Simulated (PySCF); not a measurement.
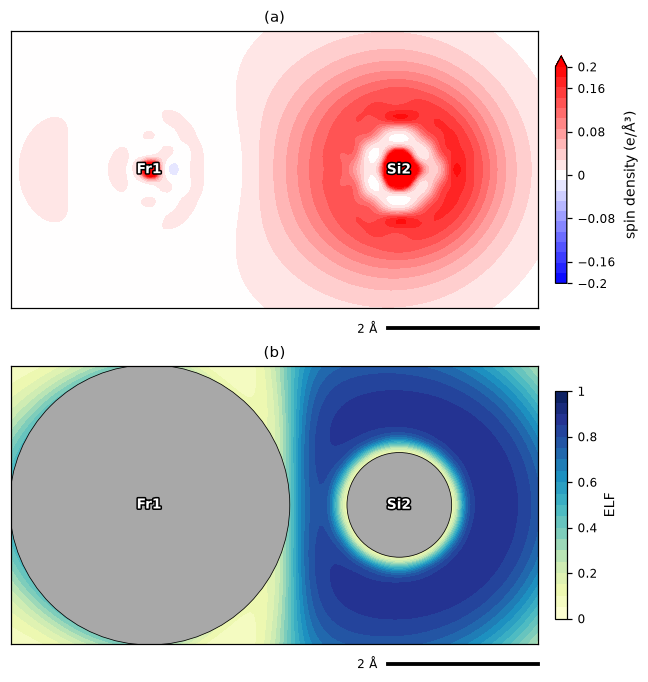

Figure. FrSi (quartet). (a) spin density (α minus β); (b) ELF on a plane that holds the molecular axis. Grey discs cover the atomic cores in the ELF map.

The calculation used PySCF 2.14.0, PBE0/cc-pVTZ-DK/X2C, spin-free X2C-1e, Gaussian nucleus, at a bond length of 3.336 Å.

Read the bonding off the picture.

Answer. The section cuts through Fr and Si sites. Fr–Si (3.34 Å): the ELF peaks at about 0.80 in the valence shell of Si, 1.0 Å from its nucleus, and drops to about 0.20 between the two atoms. The unpaired spin (3 electrons) lies mostly on Si2 (about 2.5) and Fr1 (about 0.5), in electrons by Hirshfeld's partition.
